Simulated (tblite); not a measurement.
C3H10N2Si: geometry relaxation (part 1 of 3)

The run: geometry relaxation of C3H10N2Si. Method and program: GFN2-xTB geometry optimisation, gas phase (tblite 0.8.0).

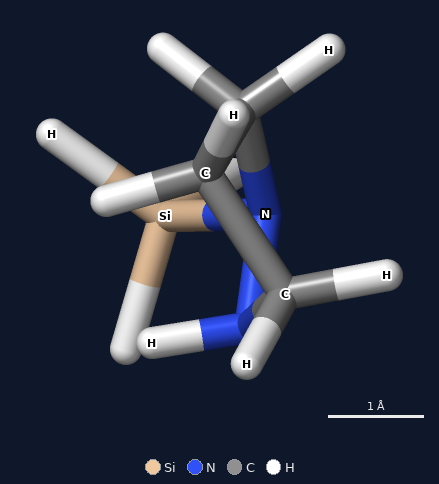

Figure 1. The input geometry (stick view, seen at an oblique angle). Bond lengths as drawn: C–C 1.53 to 1.54 Å, C–H 1.08 to 1.13 Å, C–N 1.43 to 1.46 Å, H–N 1.04 Å, H–Si 1.47 Å, N–N 1.40 Å and N–Si 1.79 Å.

Input
```
{"job": {"kind": "relax", "xc": "GFN2-xTB", "basis": "xTB"}, "charge": 0, "multiplicity": 1}
Si     2.215500    -0.047700     0.092200
N      0.537000    -0.369100     0.611900
C     -0.265800     0.809400     0.727800
C     -1.418400     0.590900    -0.269000
C     -1.493400    -0.938700    -0.177000
N     -0.068700    -1.230900    -0.303300
H      2.375800     1.293300    -0.498200
H      2.578500    -1.086800    -0.885700
H      3.153800    -0.161100     1.218700
H     -0.677400     0.931100     1.769200
H      0.227100     1.738100     0.436300
H     -1.066200     0.835800    -1.264100
H     -2.353100     1.077000     0.057500
H     -2.049400    -1.287400    -1.063900
H     -1.893200    -1.275800     0.783300
H      0.190100    -0.869200    -1.247100
```

The first line tells a small driver script what to run in tblite; the rest is the geometry in Å.

Launch command:
```bash
OMP_NUM_THREADS=1 python <driver script> task.json out
```

What the program printed
```
step      E/eV     max force
  0    -518.85588    2.720
  1    -519.05805    0.764
  2    -519.11018    0.639
  3    -519.18630    0.662
  4    -519.23375    0.534
  5    -519.27699    0.456
  6    -519.30246    0.359
  7    -519.32325    0.355
  8    -519.33969    0.300
  9    -519.35306    0.317
 10    -519.36683    0.355
 11    -519.38432    0.403
 12    -519.40462    0.473
 13    -519.42226    0.313
 14    -519.43173    0.233
 15    -519.43623    0.228
 16    -519.44054    0.194
 17    -519.44521    0.166
 18    -519.44900    0.143
 19    -519.45168    0.106
 20    -519.45383    0.110
 21    -519.45598    0.108
 22    -519.45814    0.118
 23    -519.45985    0.116
 24    -519.46111    0.085
 25    -519.46221    0.089
 26    -519.46332    0.083
 27    -519.46436    0.069
 28    -519.46532    0.068
 29    -519.46622    0.073
 30    -519.46757    0.108
 31    -519.46919    0.132
 32    -519.47102    0.121
 33    -519.47302    0.120
 34    -519.47548    0.127
 35    -519.47806    0.118
 36    -519.48017    0.092
 37    -519.48144    0.084
 38    -519.48115    0.161
 39    -519.48300    0.082
 40    -519.48375    0.069
 41    -519.48547    0.083
 42    -519.48609    0.077
 43    -519.48683    0.057
 44    -519.48752    0.064
 45    -519.48857    0.084
 46    -519.48959    0.098
 47    -519.49093    0.102
 48    -519.49239    0.107
 49    -519.49384    0.112
 50    -519.49512    0.096
 51    -519.49642    0.078
 52    -519.49786    0.101
 53    -519.49941    0.106
 54    -519.50091    0.086
 55    -519.50224    0.091
 56    -519.50343    0.086
 57    -519.50467    0.067
 58    -519.50597    0.082
 59    -519.50725    0.132
 60    -519.50854    0.110
 61    -519.51055    0.112
 62    -519.51391    0.165
 63    -519.51628    0.173
 64    -519.52026    0.197
 65    -519.52524    0.185
 66    -519.52930    0.224
 67    -519.53255    0.236
 68    -519.53589    0.182
 69    -519.53956    0.139
 70    -519.54279    0.161
 71    -519.54632    0.171
 72    -519.54908    0.156
 73    -519.55003    0.185
 74    -519.55310    0.126
 75    -519.55482    0.131
 76    -519.55745    0.104
 77    -519.56066    0.200
 78    -519.56283    0.140
 79    -519.56710    0.112
 80    -519.57102    0.127
 81    -519.57429    0.149
 82    -519.57628    0.217
 83    -519.58176    0.158
 84    -519.58611    0.129
 85    -519.58979    0.114
 86    -519.59153    0.129
 87    -519.59300    0.110
 88    -519.59451    0.098
 89    -519.59536    0.068
 90    -519.59615    0.091
 91    -519.59686    0.096
 92    -519.59769    0.071
 93    -519.59895    0.082
 94    -519.59999    0.064
 95    -519.60131    0.069
 96    -519.60266    0.089
 97    -519.60402    0.090
 98    -519.60539    0.133
 99    -519.60686    0.142
100    -519.60933    0.144
101    -519.61265    0.144
102    -519.61499    0.113
103    -519.61617    0.090
104    -519.61743    0.065
105    -519.61819    0.072
106    -519.61924    0.106
107    -519.62059    0.088
108    -519.62473    0.156
109    -519.62694    0.114
110    -519.62894    0.143
111    -519.62986    0.133
112    -519.63143    0.060
113    -519.63200    0.055
114    -519.63354    0.097
115    -519.63489    0.093
116    -519.63543    0.155
117    -519.63714    0.066
118    -519.63772    0.045
119    -519.63819    0.060
120    -519.63842    0.040
121    -519.63882    0.037
122    -519.63927    0.038
123    -519.63951    0.030
124    -519.63962    0.026
125    -519.63972    0.022
126    -519.63979    0.020
127    -519.63988    0.021
128    -519.63995    0.018
129    -519.64001    0.017
130    -519.64006    0.019
131    -519.64013    0.021
132    -519.64027    0.028
133    -519.64050    0.045
134    -519.64084    0.058
135    -519.64126    0.070
136    -519.64170    0.060
137    -519.64211    0.044
138    -519.64234    0.029
139    -519.64248    0.023
140    -519.64258    0.028
141    -519.64269    0.032
142    -519.64282    0.030
143    -519.64295    0.029
144    -519.64307    0.024
145    -519.64316    0.024
146    -519.64326    0.025
147    -519.64340    0.026
148    -519.64361    0.030
149    -519.64386    0.039
150    -519.64413    0.040
151    -519.64433    0.027
152    -519.64444    0.021
153    -519.64449    0.012
154    -519.64451    0.013
155    -519.64452    0.008
```

Trajectory as extended XYZ (Å, eV, eV/Å), 30 of the 156 frames kept, from step=0 to step=155
```
16
Properties=species:S:1:pos:R:3:forces:R:3 step=0 energy=-518.85588
Si    2.2155   -0.0477    0.0922    0.1260  -0.5530   0.6360
N     0.5370   -0.3691    0.6119    2.5810   0.7820   0.3530
C    -0.2658    0.8094    0.7278   -1.4270   1.4350   0.4730
C    -1.4184    0.5909   -0.2690   -0.6330  -0.2040   1.5070
C    -1.4934   -0.9387   -0.1770   -0.0140   0.5100  -1.1760
N    -0.0687   -1.2309   -0.3033   -0.6830  -1.2410  -1.3450
H     2.3758    1.2933   -0.4982   -0.1090  -0.1070  -0.0530
H     2.5785   -1.0868   -0.8857   -0.1470   0.1950   0.0660
H     3.1538   -0.1611    1.2187   -0.3270   0.0770  -0.0060
H    -0.6774    0.9311    1.7692    0.4030  -0.1570  -0.6750
H     0.2271    1.7381    0.4363    0.2690   0.1260   0.3740
H    -1.0662    0.8358   -1.2641   -0.4060   0.4210  -0.1860
H    -2.3531    1.0770    0.0575    0.4850   0.0620  -0.5120
H    -2.0494   -1.2874   -1.0639    0.1220  -0.4780   0.6290
H    -1.8932   -1.2758    0.7833    0.1170  -0.0920  -0.3130
H     0.1901   -0.8692   -1.2471   -0.3590  -0.7760   0.2280
16
Properties=species:S:1:pos:R:3:forces:R:3 step=5 energy=-519.27699
Si    2.2697   -0.0689    0.1173   -0.1870   0.0910   0.0100
N     0.6006   -0.2950    0.5343   -0.0810  -0.0560  -0.1260
C    -0.2822    0.8646    0.7285    0.0860  -0.0890  -0.0600
C    -1.4404    0.6047   -0.2251   -0.1190   0.1230  -0.1640
C    -1.4819   -0.9187   -0.2177   -0.1010  -0.0730   0.1280
N    -0.0761   -1.2658   -0.3158    0.0080   0.2630  -0.0820
H     2.3687    1.2584   -0.5000    0.1820   0.1300  -0.0620
H     2.5661   -1.0734   -0.8880    0.1240  -0.1460  -0.0740
H     3.1367   -0.1531    1.2753    0.0060  -0.0090   0.2200
H    -0.6434    0.9137    1.7616    0.1090  -0.1250   0.0430
H     0.2544    1.7887    0.5023   -0.1110   0.0610   0.0630
H    -1.1551    0.9086   -1.2250    0.0900   0.2430  -0.3740
H    -2.3620    1.1144    0.0186   -0.1760  -0.0320   0.2980
H    -2.0608   -1.3712   -1.0233    0.1230   0.0920  -0.0980
H    -1.8676   -1.2947    0.7198   -0.1160  -0.0910   0.4310
H     0.1657   -1.0034   -1.2740    0.1630  -0.3840  -0.1540
16
Properties=species:S:1:pos:R:3:forces:R:3 step=11 energy=-519.38432
Si    2.2893   -0.0554    0.1165   -0.1190   0.1530  -0.1360
N     0.6067   -0.2562    0.4408   -0.0740   0.0160  -0.2020
C    -0.2943    0.8761    0.7006    0.3440  -0.2090  -0.0100
C    -1.4702    0.6362   -0.2400    0.0370  -0.0490   0.0710
C    -1.4951   -0.8983   -0.2087    0.1200  -0.1060  -0.1240
N    -0.0968   -1.2672   -0.3298    0.2050   0.1250   0.2330
H     2.4469    1.2744   -0.5106    0.1650  -0.0520   0.0580
H     2.6044   -1.0858   -0.8714    0.1100  -0.0150   0.0600
H     3.0901   -0.1495    1.3345   -0.0610   0.0050   0.0280
H    -0.6010    0.8487    1.7512   -0.1390  -0.0640   0.0270
H     0.2222    1.8223    0.5388   -0.0220   0.0520  -0.1120
H    -1.2069    0.9874   -1.2487   -0.1760  -0.0850   0.2020
H    -2.3909    1.1056    0.0922   -0.0250  -0.0040  -0.0040
H    -2.0400   -1.3676   -1.0218   -0.2540   0.0340  -0.0420
H    -1.8617   -1.2806    0.7570    0.0280   0.2060  -0.2140
H     0.1896   -1.1810   -1.3121   -0.1390  -0.0070   0.1630
16
Properties=species:S:1:pos:R:3:forces:R:3 step=16 energy=-519.44054
Si    2.3109   -0.0244    0.0945    0.1340  -0.0500   0.0110
N     0.6269   -0.2053    0.3232    0.0420   0.0580  -0.0360
C    -0.2771    0.8678    0.6793   -0.1480   0.0660  -0.0280
C    -1.4869    0.6446   -0.2252   -0.0360  -0.0240  -0.0210
C    -1.4926   -0.8888   -0.2288   -0.1040   0.0510   0.0660
N    -0.0959   -1.2781   -0.3149   -0.1150  -0.0770  -0.0070
H     2.5687    1.2912   -0.5088    0.0820   0.0360   0.0090
H     2.6720   -1.0950   -0.8321    0.0750   0.0100   0.0090
H     3.0176   -0.1413    1.3735    0.0120   0.0380  -0.0090
H    -0.5855    0.7721    1.7313    0.0700   0.0270  -0.0230
H     0.1878    1.8459    0.5403    0.0530  -0.0630   0.0040
H    -1.2937    1.0346   -1.2266   -0.0080  -0.0070  -0.0060
H    -2.4048    1.0823    0.1623    0.0440  -0.0450  -0.0020
H    -2.0770   -1.3447   -1.0274    0.0080   0.0300   0.0360
H    -1.8600   -1.2239    0.7448   -0.1320  -0.1420  -0.0080
H     0.1821   -1.3279   -1.2967    0.0240   0.0910   0.0040
16
Properties=species:S:1:pos:R:3:forces:R:3 step=21 energy=-519.45598
Si    2.3328   -0.0192    0.0881   -0.0930  -0.0010   0.0410
N     0.6350   -0.1776    0.2658   -0.0240  -0.0150  -0.0220
C    -0.2799    0.8707    0.6635    0.1030  -0.0030   0.0160
C    -1.5017    0.6435   -0.2203    0.0020   0.0220   0.0520
C    -1.5116   -0.8859   -0.2220    0.0420  -0.0630  -0.0150
N    -0.1103   -1.2825   -0.3053    0.0660   0.0740  -0.0420
H     2.6368    1.2992   -0.5009   -0.0020  -0.0540   0.0320
H     2.7230   -1.0974   -0.8180    0.0250   0.0190   0.0160
H     3.0028   -0.1264    1.3889    0.0260   0.0130  -0.0060
H    -0.5633    0.7552    1.7201    0.0370   0.0060  -0.0020
H     0.1913    1.8443    0.5375   -0.0130   0.0590  -0.0350
H    -1.3276    1.0423   -1.2215   -0.0150  -0.0510  -0.0110
H    -2.4115    1.0698    0.1873   -0.0650   0.0560   0.0300
H    -2.0949   -1.3301   -1.0254    0.0150  -0.0130  -0.0750
H    -1.9024   -1.2462    0.7353   -0.0070  -0.0150   0.0120
H     0.1742   -1.3507   -1.2846   -0.0980  -0.0330   0.0100
16
Properties=species:S:1:pos:R:3:forces:R:3 step=27 energy=-519.46436
Si    2.3415   -0.0189    0.0984    0.0030   0.0100  -0.0130
N     0.6380   -0.1433    0.1898   -0.0140   0.0040  -0.0590
C    -0.2713    0.8799    0.6478   -0.0030  -0.0270  -0.0390
C    -1.5200    0.6460   -0.2009   -0.0110  -0.0060  -0.0080
C    -1.5228   -0.8873   -0.2216    0.0070   0.0360   0.0080
N    -0.1172   -1.2751   -0.3068   -0.0150  -0.0360   0.0240
H     2.6938    1.2876   -0.4828   -0.0520   0.0140   0.0170
H     2.7726   -1.0920   -0.7924   -0.0210  -0.0350   0.0130
H     2.9909   -0.1118    1.4097    0.0160  -0.0280   0.0530
H    -0.5184    0.7364    1.7108    0.0330   0.0330  -0.0120
H     0.1817    1.8647    0.5244   -0.0420  -0.0170  -0.0340
H    -1.3744    1.0403   -1.2090    0.0020   0.0050   0.0200
H    -2.4242    1.0729    0.2254    0.0190  -0.0170   0.0280
H    -2.0931   -1.3190   -1.0458    0.0150   0.0350   0.0580
H    -1.9242   -1.2642    0.7270    0.0250  -0.0130  -0.0480
H     0.1397   -1.4072   -1.2852    0.0370   0.0420  -0.0090
16
Properties=species:S:1:pos:R:3:forces:R:3 step=32 energy=-519.47102
Si    2.3528   -0.0227    0.1157   -0.0130  -0.0280   0.0350
N     0.6421   -0.1080    0.0998    0.0270   0.0200   0.0460
C    -0.2627    0.8829    0.6235    0.0080   0.0740  -0.0220
C    -1.5353    0.6445   -0.1835    0.0150  -0.0070   0.0100
C    -1.5260   -0.8849   -0.2219   -0.0020  -0.0330  -0.0010
N    -0.1183   -1.2742   -0.3104    0.0440   0.0840  -0.0660
H     2.7026    1.2877   -0.4571   -0.0250   0.0000   0.0450
H     2.7970   -1.1061   -0.7607   -0.0280   0.0110   0.0520
H     2.9850   -0.1179    1.4469   -0.0690  -0.0300  -0.0950
H    -0.4600    0.7374    1.6986    0.0240  -0.0390  -0.0820
H     0.1528    1.8798    0.4852    0.0770   0.0400  -0.0190
H    -1.4163    1.0445   -1.1924   -0.0210   0.0340   0.0190
H    -2.4251    1.0691    0.2740   -0.0010  -0.0560   0.0080
H    -2.0927   -1.2985   -1.0536   -0.0560  -0.0400  -0.0220
H    -1.9268   -1.2856    0.7131   -0.0220  -0.0170   0.0620
H     0.1233   -1.4391   -1.2886    0.0450  -0.0130   0.0300
16
Properties=species:S:1:pos:R:3:forces:R:3 step=37 energy=-519.48144
Si    2.3564   -0.0253    0.1323   -0.0290   0.0110  -0.0420
N     0.6496   -0.0613    0.0006   -0.0450   0.0030  -0.0350
C    -0.2471    0.9035    0.5812    0.0070  -0.0110   0.0010
C    -1.5500    0.6443   -0.1649   -0.0120   0.0190  -0.0150
C    -1.5248   -0.8851   -0.2251    0.0120   0.0120  -0.0040
N    -0.1098   -1.2549   -0.3250   -0.0360  -0.0410   0.0640
H     2.7084    1.2927   -0.4115    0.0380   0.0180   0.0280
H     2.8133   -1.1266   -0.7065    0.0080  -0.0210  -0.0380
H     2.9468   -0.1424    1.4721   -0.0180  -0.0280   0.0500
H    -0.3880    0.7216    1.6556   -0.0010   0.0570   0.0500
H     0.1420    1.9114    0.4377    0.0490  -0.0170   0.0090
H    -1.4795    1.0707   -1.1659   -0.0700  -0.0110  -0.0460
H    -2.4269    1.0389    0.3400   -0.0150  -0.0010   0.0170
H    -2.1086   -1.2860   -1.0548    0.0540  -0.0270   0.0000
H    -1.9223   -1.3019    0.7087    0.0660   0.0080  -0.0160
H     0.1328   -1.4907   -1.2859   -0.0070   0.0310  -0.0220
16
Properties=species:S:1:pos:R:3:forces:R:3 step=43 energy=-519.48683
Si    2.3518   -0.0280    0.1336    0.0410   0.0060  -0.0060
N     0.6475   -0.0404   -0.0485    0.0350  -0.0030   0.0450
C    -0.2406    0.9145    0.5600   -0.0170   0.0050  -0.0200
C    -1.5609    0.6486   -0.1595   -0.0110  -0.0280   0.0100
C    -1.5206   -0.8829   -0.2277    0.0010  -0.0010   0.0250
N    -0.1058   -1.2496   -0.3259    0.0050   0.0200  -0.0210
H     2.7259    1.2979   -0.3778    0.0220  -0.0250   0.0170
H     2.8205   -1.1365   -0.6927   -0.0100   0.0290  -0.0340
H     2.9101   -0.1652    1.4878   -0.0300  -0.0260   0.0200
H    -0.3548    0.7333    1.6401   -0.0250   0.0190  -0.0320
H     0.1559    1.9199    0.4178   -0.0310   0.0050  -0.0380
H    -1.5364    1.0800   -1.1622    0.0010  -0.0120   0.0350
H    -2.4306    1.0225    0.3755    0.0250   0.0000  -0.0030
H    -2.0995   -1.2921   -1.0573    0.0200   0.0130   0.0250
H    -1.9024   -1.3068    0.7075   -0.0290   0.0010   0.0120
H     0.1322   -1.5063   -1.2823    0.0020  -0.0050  -0.0350
16
Properties=species:S:1:pos:R:3:forces:R:3 step=48 energy=-519.49239
Si    2.3586   -0.0366    0.1422   -0.0520  -0.0210   0.0500
N     0.6570   -0.0285   -0.0668   -0.0320   0.0040   0.0050
C    -0.2350    0.9291    0.5305    0.0070   0.0490   0.0230
C    -1.5704    0.6401   -0.1476    0.0310   0.0270  -0.0180
C    -1.5091   -0.8883   -0.2161   -0.0150  -0.0110  -0.0330
N    -0.0927   -1.2391   -0.3375   -0.0320  -0.0580   0.0160
H     2.7470    1.2966   -0.3272    0.0550   0.0150  -0.0010
H     2.8166   -1.1325   -0.7055    0.0260   0.0260  -0.0220
H     2.8606   -0.2140    1.5133    0.0260  -0.0280   0.0020
H    -0.3351    0.7762    1.6143    0.0220   0.0000   0.0440
H     0.1506    1.9318    0.3563   -0.0210   0.0760  -0.0300
H    -1.5899    1.0700   -1.1489    0.0200   0.0130  -0.0350
H    -2.4240    1.0078    0.4158    0.0030  -0.0200   0.0100
H    -2.0785   -1.2928   -1.0510   -0.0910  -0.0570   0.0020
H    -1.8922   -1.3186    0.7161    0.0510  -0.0270  -0.0030
H     0.1288   -1.4924   -1.2995    0.0040   0.0100  -0.0100
16
Properties=species:S:1:pos:R:3:forces:R:3 step=53 energy=-519.49941
Si    2.3545   -0.0509    0.1663    0.0080   0.0260  -0.0480
N     0.6581   -0.0151   -0.0819   -0.0030  -0.0090  -0.0140
C    -0.2300    0.9584    0.5005   -0.0160  -0.0610  -0.0160
C    -1.5771    0.6335   -0.1400   -0.0390  -0.0280   0.0170
C    -1.5034   -0.8980   -0.2124    0.0060   0.0040   0.0160
N    -0.0863   -1.2335   -0.3526    0.0230   0.0830  -0.0530
H     2.7832    1.2884   -0.2614    0.0080  -0.0440   0.0440
H     2.8173   -1.1124   -0.7252    0.0220   0.0230   0.0290
H     2.8169   -0.2845    1.5418    0.0370  -0.0270   0.0000
H    -0.3004    0.8376    1.5932    0.0020   0.0620  -0.0440
H     0.1347    1.9644    0.2759   -0.0370  -0.0940   0.0310
H    -1.6400    1.0627   -1.1413    0.0150  -0.0040   0.0240
H    -2.4134    0.9831    0.4597   -0.0390   0.0050  -0.0460
H    -2.0880   -1.3136   -1.0357   -0.0010   0.0270   0.0480
H    -1.8606   -1.3435    0.7234    0.0170   0.0460   0.0150
H     0.1268   -1.4677   -1.3219   -0.0020  -0.0090  -0.0020
16
Properties=species:S:1:pos:R:3:forces:R:3 step=59 energy=-519.50725
Si    2.3453   -0.0779    0.2042    0.1290  -0.0230   0.0150
N     0.6611    0.0031   -0.0947    0.0080   0.0220  -0.0180
C    -0.2346    0.9944    0.4477    0.0170   0.0130  -0.0110
C    -1.5963    0.6135   -0.1209   -0.0330  -0.0070  -0.0450
C    -1.4821   -0.9137   -0.1933   -0.0240   0.0030   0.0180
N    -0.0693   -1.2073   -0.4043   -0.0180  -0.0510   0.0220
H     2.8393    1.2644   -0.1168   -0.0280   0.0260   0.0440
H     2.8229   -1.0693   -0.7568    0.0190  -0.0260   0.0320
H     2.7609   -0.4324    1.5722    0.0090  -0.0040  -0.0460
H    -0.2543    0.9797    1.5448   -0.0330  -0.0790   0.0630
H     0.0942    1.9846    0.1333    0.0350   0.0760  -0.0290
H    -1.7158    1.0339   -1.1174   -0.0090   0.0180  -0.1070
H    -2.4202    0.9454    0.5029   -0.0470  -0.0010   0.0370
H    -2.0953   -1.3435   -0.9866   -0.0050  -0.0150   0.0320
H    -1.7843   -1.3603    0.7602    0.0320   0.0030   0.0360
H     0.1207   -1.4058   -1.3859   -0.0520   0.0450  -0.0430
16
Properties=species:S:1:pos:R:3:forces:R:3 step=64 energy=-519.52026
Si    2.3524   -0.1048    0.2217   -0.0930  -0.0010   0.0000
N     0.6631   -0.0021   -0.0557   -0.0590  -0.0280   0.0180
C    -0.2464    1.0214    0.4234    0.0050  -0.0140  -0.0310
C    -1.6099    0.6040   -0.1358    0.0840  -0.0050   0.0020
C    -1.4629   -0.9241   -0.1630    0.0360  -0.0040  -0.0260
N    -0.0604   -1.1920   -0.4523    0.0390   0.1580  -0.1100
H     2.8386    1.2612    0.0200    0.0050   0.0300  -0.0130
H     2.8316   -1.0527   -0.7810    0.0130   0.0190  -0.0310
H     2.7702   -0.5619    1.5494    0.0300  -0.0310   0.1170
H    -0.2792    1.0651    1.5263    0.0350  -0.0540  -0.1840
H     0.0882    1.9945    0.0453   -0.0650  -0.0740   0.1070
H    -1.7362    1.0015   -1.1446   -0.0070  -0.0680  -0.0110
H    -2.4525    0.9209    0.4758    0.0960   0.0470   0.0160
H    -2.1097   -1.3928   -0.9050    0.0050  -0.0550   0.0570
H    -1.6862   -1.3422    0.8265    0.0070   0.0410  -0.0520
H     0.0917   -1.2872   -1.4625   -0.1310   0.0400   0.1420
16
Properties=species:S:1:pos:R:3:forces:R:3 step=69 energy=-519.53956
Si    2.3451   -0.1477    0.2730    0.0130   0.0610   0.0190
N     0.6646    0.0032   -0.0353    0.0280  -0.0340  -0.0590
C    -0.2531    1.0614    0.3605    0.0240  -0.0440  -0.0300
C    -1.6211    0.5835   -0.1365    0.0020  -0.0070  -0.0120
C    -1.4297   -0.9396   -0.1319   -0.0040  -0.0010   0.0330
N    -0.0470   -1.1445   -0.5252   -0.0060   0.0160  -0.0080
H     2.8426    1.2378    0.2117   -0.0280  -0.1360   0.0020
H     2.8372   -1.0071   -0.8100    0.0000   0.0870   0.0610
H     2.7532   -0.7411    1.5628   -0.0860   0.0520  -0.0580
H    -0.2547    1.1895    1.4514   -0.0220  -0.0450  -0.0460
H     0.0503    2.0133   -0.0907   -0.0220  -0.0760   0.0200
H    -1.7979    0.9284   -1.1571    0.0020   0.0230   0.0070
H    -2.4490    0.9020    0.4930    0.0690   0.0370   0.0160
H    -2.1060   -1.4603   -0.8103    0.0140  -0.0100   0.0430
H    -1.5598   -1.3367    0.8804    0.0160   0.0220  -0.0010
H     0.0177   -1.1332   -1.5471    0.0020   0.0560   0.0130
```

The GFN2-xTB geometry optimisation behind this (16 atoms in its input) needed 0.87 s on one thread of Arm Neoverse V1, with a peak memory of 0.18 GiB. The host was shared with other jobs, which can slow a run.
